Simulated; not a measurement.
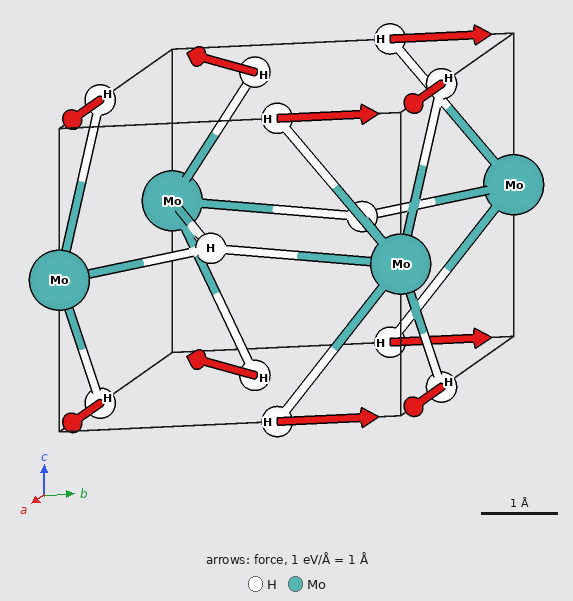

Starting geometry of solid MoH$_{5}$ (a generated structure, set up in P-62m) (coarse preliminary run) with the computed forces as red arrows. Style: ball-and-stick. Shown: the cell of the calculation, slightly off an axis.

Computed with an electronic-structure code, DFT PBE, scalar-relativistic, plane waves, PAW. (plane-wave cutoff 420 eV; k-point mesh 6 × 6 × 4; occupations gaussian; smearing width 0.1 eV; no spin polarisation; cell and atoms relaxed; force threshold 0.04 eV/Å; at most 70 steps)

**What follows when this structure is relaxed?**

It isn't relaxed: the largest force vector, on H atoms, is 1.39 eV/Å. The atoms end up moving mostly along the starting forces (cosine between the two patterns 1.00). The largest moves relative to the cell, 0.22 Å, are those of H atoms. Mo stays in place. The volume changes by −58.0 %, with a = b 4.598 → 3.423 Å (−25.5 %), c 4.132 → 3.132 Å (−24.2 %). Some distances before and after: H–Mo 2.652 → 1.866 Å, H–Mo 2.655 → 1.977 Å. The space group stays P-62m (No. 189). After 8 accepted moves (9 points after the start) the energy has fallen by 1441 meV per atom. The largest force component goes from 1.4 to 0.014 eV/Å. The pressure goes from −26.74 to 0.05 GPa. At 1 point the geometry stayed and the basis and grid were re-selected for the new cell (energy shift of 2.1 meV per atom at most each time).

Limits of the set-up: the k-point mesh may be coarse for a cell with partly filled bands.

Time and hardware: the PBE cell relaxation behind this (6 atoms in its input) took 12 s of wall time on one thread of Intel Xeon 6975P-C (Granite Rapids), with a peak memory of 0.4 GiB. Launch command: `dft run input.yaml --threads 1 --pin off --max-ram 2048MiB --backend cpu --events-out ev --progress --plain --runs-dir out`. The host was shared with other jobs. The program was a development build.
